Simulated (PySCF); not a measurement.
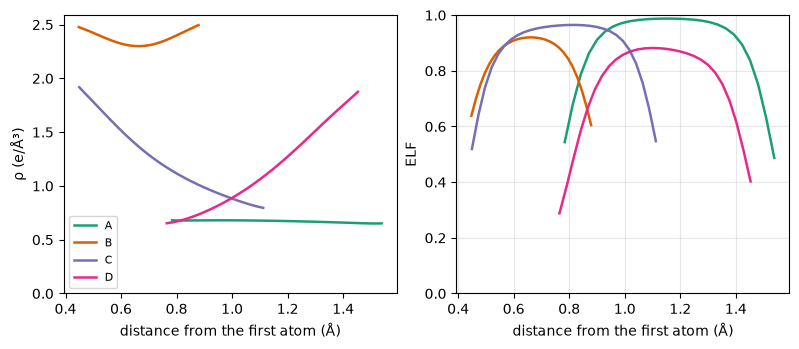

C₅H₁₃ClSi₂. Total electron density and ELF along straight lines between neighbouring atoms. The curves leave out the atomic cores.

Geometry: GFN2-xTB.

The calculation used PBE0/pcSseg-1, SCF density, gas phase, non-relativistic in PySCF 2.14.0.

```yaml
atoms:
  - { symbol: C, position_ang: [-3.0645, -0.6596, -1.2721] }
  - { symbol: C, position_ang: [-2.4307, -0.2878, -0.1678] }
  - { symbol: C, position_ang: [-2.9582, 0.8178, 0.6974] }
  - { symbol: Si, position_ang: [-0.7996, -1.0567, 0.4071] }
  - { symbol: Cl, position_ang: [-0.4232, -2.6999, -0.7406] }
  - { symbol: Si, position_ang: [0.9315, 0.4861, 0.2826] }
  - { symbol: C, position_ang: [2.6032, -0.3788, -0.0099] }
  - { symbol: C, position_ang: [3.7808, 0.5860, -0.0784] }
  - { symbol: H, position_ang: [-3.9838, -0.1932, -1.5947] }
  - { symbol: H, position_ang: [-2.6943, -1.4529, -1.8996] }
  - { symbol: H, position_ang: [-2.2107, 1.6034, 0.8017] }
  - { symbol: H, position_ang: [-3.8672, 1.2468, 0.2811] }
  - { symbol: H, position_ang: [-3.1761, 0.4380, 1.6944] }
  - { symbol: H, position_ang: [-1.0418, -1.6074, 1.7502] }
  - { symbol: H, position_ang: [1.0205, 1.2578, 1.5332] }
  - { symbol: H, position_ang: [0.7314, 1.4799, -0.7853] }
  - { symbol: H, position_ang: [2.7821, -1.1030, 0.7880] }
  - { symbol: H, position_ang: [2.5583, -0.9531, -0.9373] }
  - { symbol: H, position_ang: [3.6467, 1.2993, -0.8884] }
  - { symbol: H, position_ang: [3.8731, 1.1443, 0.8506] }
  - { symbol: H, position_ang: [4.7137, 0.0503, -0.2484] }
```

Which curve belongs to which contact (C–C, C–Si, Si–Cl and Si–Si)? The first atom named is at distance zero.

Answer. Curve A: Si–Si (2.32 Å): the density is about 0.68 e/Å³ at the midpoint; the ELF peaks at about 1 between the atoms: a shared electron pair. Curve B: C–C (1.33 Å): the density is about 2.3 e/Å³ at the midpoint; the ELF peaks at about 0.90 between the atoms (a multiple bond). Curve C: C–Si (1.89 Å): ρ is about 0.93 e/Å³ halfway; the ELF peaks at about 0.95 between the atoms (a shared electron pair). Curve D: Si–Cl (2.04 Å): the density is about 0.92 e/Å³ at the midpoint; the ELF peaks at about 0.90 between the atoms; a shared but strongly polarised pair.

Time and hardware: the PBE0/pcSseg-1 NMR shielding run behind this (21 atoms in its input) took 2.9 min (wall time) on one thread of Intel Xeon at 2.5 GHz, with a peak memory of 1.1 GiB. The host was shared with other jobs, which can slow a run.
